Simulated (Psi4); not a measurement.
# B3LYP/6-31G(d) (spherical functions) run of C2HCl2F (SMILES FC=C(Cl)Cl)

Aim: the energy change on altering one bond length of C2HCl2F at B3LYP/6-31G* (spherical functions), from 2 runs. The job is set up through a QCSchema input.

The calculation is run with Psi4 1.11.

### 1 Starting point

C2HCl2F: 6 atoms, total charge 0, spin state singlet. SMILES: `FC=C(Cl)Cl`. The shape is that of a PBE0-D4/def2-TZVP optimisation.

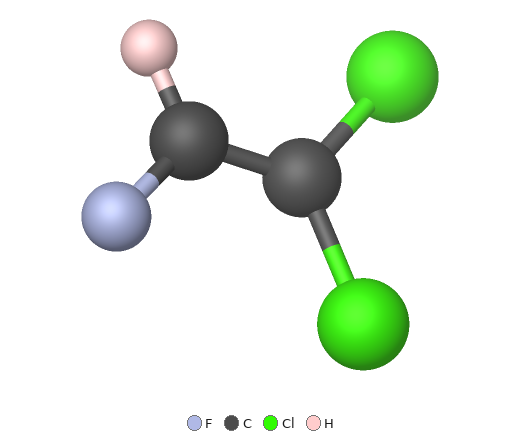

The structure, seen from a chosen angle (fluorine light blue, carbon dark grey, chlorine green, hydrogen pink).

### 2 Energy and forces at B3LYP/6-31G(d) (spherical functions)

File job.json:

```json
{
 "schema_name": "qcschema_input",
 "schema_version": 1,
 "molecule": {
  "schema_name": "qcschema_molecule",
  "schema_version": 2,
  "symbols": ["F", "C", "C", "Cl", "Cl", "H"],
  "geometry": [0.6989341, -2.74679251, 1.92103889, 0.63337951, -0.34716159, 1.20768617, -0.47146777, 0.36658797, -0.92589021, -1.89482839, -1.71430285, -2.92733695, -0.50948906, 3.48709272, -1.77037102, 1.5435094, 0.95459515, 2.49485422],
  "molecular_charge": 0,
  "molecular_multiplicity": 1,
  "fix_symmetry": "c1",
  "fix_com": true,
  "fix_orientation": true
 },
 "driver": "gradient",
 "model": {
  "method": "b3lyp",
  "basis": "6-31G*"
 },
 "keywords": {
  "reference": "rks",
  "puream": true,
  "e_convergence": 1e-09,
  "d_convergence": 1e-08,
  "scf_type": "pk",
  "dft_radial_points": 99,
  "dft_spherical_points": 590
 }
}
```

On the command line:

```
$ psi4 --qcschema job.json -n 1 --memory 2200MB
```

stdout:

```text
[...]
  Running in c1 symmetry.
[...]
  Nuclear repulsion =  265.257491659886568
[...]
  Multiplicity = 1
[...]
  Nalpha       = 28
  Nbeta        = 28
[...]
    Number of basis functions: 80
[...]
   @RKS iter   1: -1096.91314295496181    3.68502e-02   4.75231e-03 ADIIS/DIIS
[...]
   @RKS iter  11: -1096.98863835704401   -5.00222e-12   9.57185e-09 DIIS
[...]
    Orbital Energies [Eh]
    ---------------------
    Doubly Occupied:
       1A   -101.556507     2A   -101.554828     3A    -24.728416
       4A    -10.300765     5A    -10.291932     6A     -9.489246
       7A     -9.487361     8A     -7.252826     9A     -7.250959
      10A     -7.242244    11A     -7.242153    12A     -7.240462
      13A     -7.240191    14A     -1.250607    15A     -0.938907
      16A     -0.855382    17A     -0.761014    18A     -0.607582
      19A     -0.552631    20A     -0.525025    21A     -0.486690
      22A     -0.458202    23A     -0.411231    24A     -0.402737
      25A     -0.353842    26A     -0.341555    27A     -0.326904
      28A     -0.255704
[...]
  @RKS Final Energy: -1096.98863835704401
   => Energetics <=
    Nuclear Repulsion Energy =            265.2574916598865684
    One-Electron Energy =               -2040.7363081390390107
    Two-Electron Energy =                 741.5642627911827276
    DFT Exchange-Correlation Energy =     -63.0740846690742885
    Empirical Dispersion Energy =           0.0000000000000000
    VV10 Nonlocal Energy =                  0.0000000000000000
    Total Energy =                      -1096.9886383570440103
[...]
 Multipole Moments:
 ------------------------------------------------------------------------------------
     Multipole            Electronic (a.u.)      Nuclear  (a.u.)        Total (a.u.)
 ------------------------------------------------------------------------------------
 L = 1.  Multiply by 2.5417464519 to convert [e a0] to [Debye]
 Dipole X            :         32.2997762          -32.0680099            0.2317663
 Dipole Y            :         -6.2397216            6.4874486            0.2477270
 Dipole Z            :         58.7346998          -58.3860555            0.3486443
 Magnitude           :                                                    0.4864536
[...]
  -Total Gradient:
     Atom            X                  Y                   Z
    ------   -----------------  -----------------  -----------------
       1       -0.000676102200     0.009411218335    -0.003544955356
       2       -0.003438116759    -0.003594941884    -0.005188783462
       3       -0.001544062368    -0.000170752223    -0.002691175133
       4        0.006324694375     0.010252432056     0.008645563988
       5        0.000203538076    -0.015150679083     0.004130081691
       6       -0.000870255995    -0.000751785658    -0.001350169212
[...]
```

The result, in JSON:

```text
{
 "driver": "gradient",
 "model": {
  "method": "b3lyp",
  "basis": "6-31G*"
 },
 "success": true,
 "return_result": [-0.0006761021995283709, 0.009411218335305838, -0.0035449553555415153, -0.00343811675913068, -0.0035949418838372577, -0.0051887834620658185, -0.0015440623675470888, -0.00017075222280769214, -0.0026911751327098055, 0.0063246943754066975, 0.010252432056008703, 0.008645563988009086, 0.00020353807606701083, -0.015150679082536339, 0.004130081690836042, -0.0008702559952555589, -0.0007517856582116567, -0.0013501692115980013],
 "properties": {
  "calcinfo_nbasis": 80,
  "calcinfo_nmo": 80,
  "calcinfo_nalpha": 28,
  "calcinfo_nbeta": 28,
  "calcinfo_natom": 6,
  "nuclear_repulsion_energy": 265.25749165988657,
  "return_energy": -1096.988638357044,
  "return_gradient": [-0.0006761021995283709, 0.009411218335305838, -0.0035449553555415153, -0.00343811675913068, -0.0035949418838372577, -0.0051887834620658185, -0.0015440623675470888, -0.00017075222280769214, -0.0026911751327098055, 0.0063246943754066975, 0.010252432056008703, 0.008645563988009086, 0.00020353807606701083, -0.015150679082536339, 0.004130081690836042, -0.0008702559952555589, -0.0007517856582116567, -0.0013501692115980013],
  "scf_one_electron_energy": -2040.736308139039,
  "scf_two_electron_energy": 741.5642627911827,
  "scf_xc_energy": -63.07408466907429,
  "scf_dipole_moment": [0.23176630517694718, 0.24772701994888546, 0.34864426989148],
  "scf_total_energy": -1096.988638357044,
  "scf_total_gradient": [-0.0006761021995283709, 0.009411218335305838, -0.0035449553555415153, -0.00343811675913068, -0.0035949418838372577, -0.0051887834620658185, -0.0015440623675470888, -0.00017075222280769214, -0.0026911751327098055, 0.0063246943754066975, 0.010252432056008703, 0.008645563988009086, 0.00020353807606701083, -0.015150679082536339, 0.004130081690836042, -0.0008702559952555589, -0.0007517856582116567, -0.0013501692115980013],
  "scf_iterations": 11
 }
}
```

It took 14 s on 1 thread of Intel Xeon Platinum 8488C (Sapphire Rapids), shared host; peak memory 0.91 GiB.

### 3 The distorted shape

File job.json:

```json
{
  "schema_name": "qcschema_input",
  "schema_version": 1,
  "molecule": {
    "schema_name": "qcschema_molecule",
    "schema_version": 2,
    "symbols": ["F", "C", "C", "Cl", "Cl", "H"],
    "geometry": [0.72935114, -5.24324733, 2.59663676, 0.66379654, -2.84361641, 1.88328405, -0.44105074, -2.12986685, -0.25029234, -1.86441135, -4.21075767, -2.25173907, -0.50948906, 3.48709272, -1.77037102, 1.57392643, -1.54185967, 3.1704521],
    "molecular_charge": 0,
    "molecular_multiplicity": 1,
    "fix_symmetry": "c1",
    "fix_com": true,
    "fix_orientation": true
  },
  "driver": "gradient",
  "model": {
    "method": "b3lyp",
    "basis": "6-31G*"
  },
  "keywords": {
    "reference": "rks",
    "puream": true,
    "e_convergence": 1e-09,
    "d_convergence": 1e-08,
    "scf_type": "pk",
    "dft_radial_points": 99,
    "dft_spherical_points": 590,
    "scf_properties": ["MAYER_INDICES", "LOWDIN_CHARGES", "MULLIKEN_CHARGES"]
  }
}
```

On the command line:

```
$ psi4 --qcschema job.json -n 1 --memory 2200MB
```

stdout, cut to the lines that bear on the results:

```text
[...]
  Running in c1 symmetry.
[...]
  Nuclear repulsion =  222.840122985682854
[...]
  Multiplicity = 1
[...]
  Nalpha       = 28
  Nbeta        = 28
[...]
    Number of basis functions: 80
[...]
   @RKS iter   1: -1096.67394966260326   -2.36910e-01   5.90302e-03 ADIIS/DIIS
[...]
   @RKS iter  14: -1096.85420103623755   -7.13953e-11   9.14573e-09 DIIS
[...]
  @RKS Final Energy: -1096.85420103623755
   => Energetics <=
    Nuclear Repulsion Energy =            222.8401229856828536
    One-Electron Energy =               -1955.4522311334796996
    Two-Electron Energy =                 698.6647361882822906
    DFT Exchange-Correlation Energy =     -62.9068290767228859
    Empirical Dispersion Energy =           0.0000000000000000
    VV10 Nonlocal Energy =                  0.0000000000000000
    Total Energy =                      -1096.8542010362373276
[...]
 Multipole Moments:
 ------------------------------------------------------------------------------------
     Multipole            Electronic (a.u.)      Nuclear  (a.u.)        Total (a.u.)
 ------------------------------------------------------------------------------------
 L = 1.  Multiply by 2.5417464519 to convert [e a0] to [Debye]
 Dipole X            :         31.0110228          -30.8817455            0.1292773
 Dipole Y            :         89.5018211          -90.8742893           -1.3724683
 Dipole Z            :         32.6084795          -32.0377383            0.5707412
 Magnitude           :                                                    1.4920212
[...]
  Mulliken Charges: (a.u.)
   Center  Symbol    Alpha    Beta     Spin     Total
       1     F     4.61944  4.61944  0.00000 -0.23888
       2     C     2.90212  2.90212  0.00000  0.19577
       3     C     3.03616  3.03616  0.00000 -0.07231
[...]
  -Total Gradient:
     Atom            X                  Y                   Z
    ------   -----------------  -----------------  -----------------
       1        0.001038326772     0.008878060916    -0.000373691181
       2       -0.006151382136    -0.033324682153    -0.002592457783
       3        0.011066387836     0.014265172940     0.016038662754
       4       -0.004257872177    -0.024554338661    -0.001421283328
       5       -0.000965249780     0.035693268921    -0.010599296461
       6       -0.000730355243    -0.000950735199    -0.001053864612
[...]
```

The result, in JSON:

```text
{
 "driver": "gradient",
 "model": {
  "method": "b3lyp",
  "basis": "6-31G*"
 },
 "success": true,
 "return_result": [0.0010383267722899082, 0.00887806091616622, -0.00037369118054118855, -0.006151382136436415, -0.03332468215349024, -0.002592457783478247, 0.011066387836272049, 0.014265172940171655, 0.016038662753833255, -0.0042578721768555955, -0.024554338661377018, -0.0014212833278580972, -0.0009652497797745472, 0.035693268920567484, -0.010599296461452858, -0.0007303552429263616, -0.0009507351985938439, -0.001053864612364619],
 "properties": {
  "calcinfo_nbasis": 80,
  "calcinfo_nmo": 80,
  "calcinfo_nalpha": 28,
  "calcinfo_nbeta": 28,
  "calcinfo_natom": 6,
  "nuclear_repulsion_energy": 222.84012298568285,
  "return_energy": -1096.8542010362376,
  "return_gradient": [0.0010383267722899082, 0.00887806091616622, -0.00037369118054118855, -0.006151382136436415, -0.03332468215349024, -0.002592457783478247, 0.011066387836272049, 0.014265172940171655, 0.016038662753833255, -0.0042578721768555955, -0.024554338661377018, -0.0014212833278580972, -0.0009652497797745472, 0.035693268920567484, -0.010599296461452858, -0.0007303552429263616, -0.0009507351985938439, -0.001053864612364619],
  "scf_one_electron_energy": -1955.4522311334797,
  "scf_two_electron_energy": 698.6647361882823,
  "scf_xc_energy": -62.906829076722886,
  "scf_dipole_moment": [0.12927729742343885, -1.372468289813554, 0.5707411519952572],
  "scf_total_energy": -1096.8542010362376,
  "scf_total_gradient": [0.0010383267722899082, 0.00887806091616622, -0.00037369118054118855, -0.006151382136436415, -0.03332468215349024, -0.002592457783478247, 0.011066387836272049, 0.014265172940171655, 0.016038662753833255, -0.0042578721768555955, -0.024554338661377018, -0.0014212833278580972, -0.0009652497797745472, 0.035693268920567484, -0.010599296461452858, -0.0007303552429263616, -0.0009507351985938439, -0.001053864612364619],
  "scf_iterations": 14
 }
}
```

It took 14 s on 1 thread of Intel Xeon Platinum 8488C (Sapphire Rapids), shared host; peak memory 0.86 GiB.

### 4 What came out

Level: B3LYP/6-31G* (spherical functions).

| quantity | value |
| --- | --- |
| first shape: total energy | -1096.98864 Eh |
| first shape: dipole moment | 1.24 D |
| first shape: HOMO energy | -6.96 eV |
| first shape: LUMO energy | -0.23 eV |
| first shape: HOMO–LUMO gap | 6.73 eV |
| first shape: largest force on an atom | 0.808 eV/Å |
| distorted shape: total energy | -1096.85420 Eh |
| distorted shape: dipole moment | 3.79 D |
| distorted shape: HOMO energy | -7.86 eV |
| distorted shape: LUMO energy | -5.94 eV |
| distorted shape: HOMO–LUMO gap | 1.92 eV |
| distorted shape: largest force on an atom | 1.915 eV/Å |
| energy change with the C3–Cl5 bond stretched from 1.711 to 3.080 Å | 3.658 eV |

One bond (distorted shape) is far stretched, which a spin-restricted single reference describes badly; a broken-symmetry solution may lie lower. With the C3–Cl5 bond stretched from 1.711 to 3.080 Å the energy rises by 3.66 eV (84 kcal/mol). The first shape isn't relaxed at this level, so the change isn't measured from a minimum. A restricted reference can't describe the breaking bond well at this length. The largest force (first shape) is 0.81 eV/Å: the shape isn't a stationary point for this species at this level.
